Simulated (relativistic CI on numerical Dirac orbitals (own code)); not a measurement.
# Relativistic CI calculation for Ni⁴⁺

System: Ni⁴⁺.
Method: Dirac-Coulomb-Breit CI, KLI orbitals optimised for each configuration, model QED (radiative potential, 1s self-energy scaled to tabulated hydrogen-like ionisation energies), valence Slater integrals scaled by 0.9, Kramers-Heisenberg scattering through one core-hole configuration in a parametric crystal field (relativistic CI on numerical Dirac orbitals, in-house).

### Input
```
atom Ni  Z=28  charge=4  electrons=24
nucleus A=58  rms_radius_fm=3.7757
hamiltonian dirac-coulomb  breit=on  qed=on  c_scale=1
orbitals kli  potential=per-configuration
slater_scale 0.9
correlation none
mixing on
configurations
  [Ar] 3d6
  [He] 2s2 2p5 3s2 3p6 3d7
end
rixs L2,3 T=10 core_hole_width=0.6
crystal_field Td 10Dq=-8250
```

The run was one of a batch that the task file lists, launched with:
```bash
python <driver script> task.json out
```

The program writes its results to a structured record and prints no log; tables and figures of this report are taken from that record.

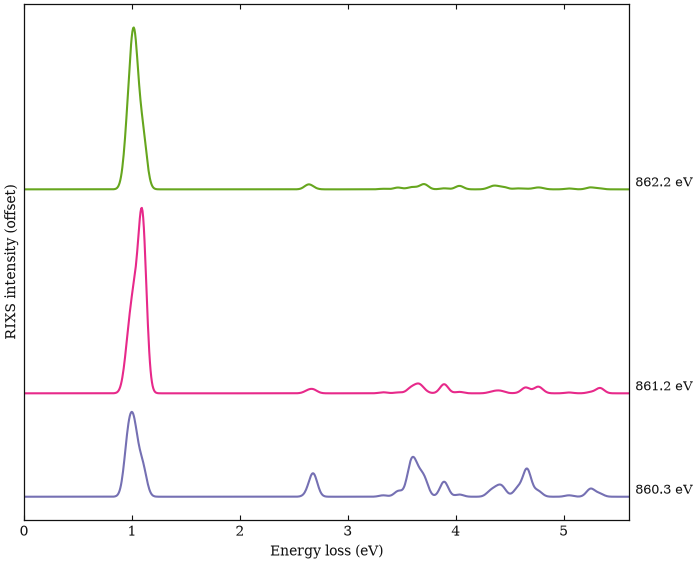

Resonant inelastic X-ray scattering at the L₂,₃ edge of Ni V (Ni⁴⁺), [Ar] 3d⁶, in a field of Td symmetry with 10Dq = −8,250 cm⁻¹, for three incident energies; the elastic line is left out and the lowest final levels are broadened by a Gaussian of 0.09 eV. Computed by the Kramers–Heisenberg formula on Dirac–Coulomb–Breit multiplets, Slater integrals scaled by 0.9, 10 K, core-hole width 0.6 eV, all polarisations summed. At 860.3 eV the curve peaks at 1.0, 2.7, 3.6, 3.9, 4.4, 4.7 and 5.3 eV; among the strongest single levels are 1.02 eV (T₁, S = 2.0, 43 %), 0.964 eV (T₂, S = 2.0, 42 %) and 3.58 eV (T₂, S = 1.0, 22 %). At 861.2 eV the curve peaks at 1.1 eV; among the strongest single levels are 1.09 eV (T₂, S = 2.0, 100 %), 1.02 eV (T₁, S = 2.0, 44 %) and 1.10 eV (T₁, S = 2.0, 42 %). At 862.2 eV the curve peaks at 1.0 eV; among the strongest single levels are 1.02 eV (T₁, S = 2.0, 66 %), 1.02 eV (E, S = 2.0, 47 %) and 0.964 eV (T₂, S = 2.0, 44 %). Percentages refer to the strongest inelastic level of all.

### Results in brief

| quantity | value |
| --- | --- |
| outcome | converged |
| hardware | 1 CPU thread, shared host |
| CPU time | 0.6 s |

### Notes

Caveats: free-ion energies: absolute edge positions are off by a few eV from solids; atomic spin-orbit and Slater integrals without covalency.
